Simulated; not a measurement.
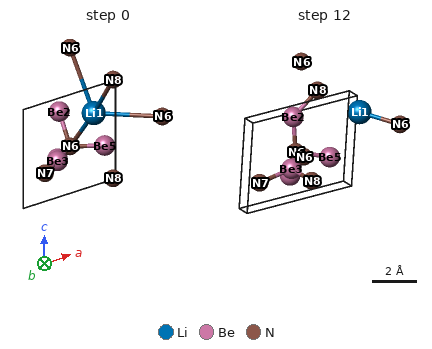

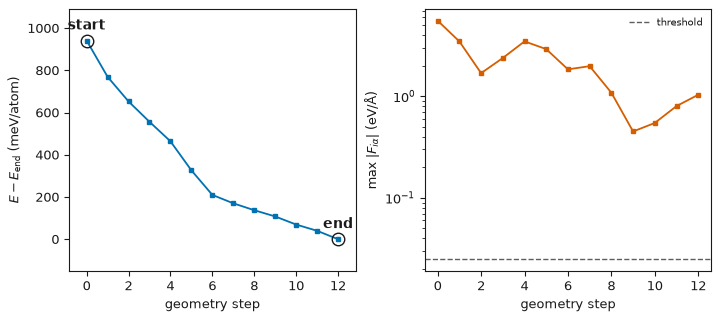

First and last geometry of a relaxation of solid LiBe4N3 (a generated structure, set up in P1) (coarse preliminary run), with the history of the run. A ball-and-stick model of the cell of the calculation, reduced to other axes, seen along the b axis. Lengths and directions refer to the drawn axes.

Method: DFT PBE, scalar-relativistic, plane waves, PAW. Set-up: plane-wave cutoff 420 eV; k-point mesh 6 × 6 × 6; occupations gaussian; smearing width 0.2 eV; no spin polarisation; cell and atoms relaxed; force threshold 0.025 eV/Å; at most 60 steps.

What do the curves and the structures tell?

Answer. The run was cut off at its time limit before the relaxation converged, so the last structure is only a point on the way. Over 12 geometry steps the energy falls by 941 meV per atom. Largest force component: 5.6 eV/Å at the start, 1 eV/Å at the end. Pressure: −1.09 GPa at the start and −0.31 GPa at the end. The Li atom moves most relative to the cell: 1.71 Å along [3 0 1]. Largest moves by element: Li 1.71 Å, N 1.53 Å, Be 0.58 Å. The volume changes by −9.9 %, with a 5.105 → 5.529 Å (+8.3 %), b 5.132 → 4.618 Å (−10.0 %), c 5.144 → 4.599 Å (−10.6 %), α 61.3° → 66.6°, β 61.8° → 63.2°, γ 60.3° → 59.4°. Among the contacts that change: Be–N 2.940 → 1.588 Å, Li–N 3.713 → 2.371 Å, Li–N 3.142 → 4.448 Å, Be–N 2.868 → 1.651 Å. New bonds form: Be–N (2.86 → 1.67 Å), Be–N (2.87 → 1.65 Å), Be–N (2.94 → 1.59 Å), Be–N (3.10 → 1.90 Å). Among the angles between lasting bonds that change: N–Be–N 176.9° → 130.2°, N–Be–N 175.7° → 131.9°, Be–N–Be 98.7° → 142.3°. The space group stays P1 (No. 1). Cost: 5.5 min on 1 thread of Arm Neoverse V2 (shared host), peak memory 0.48 GiB.
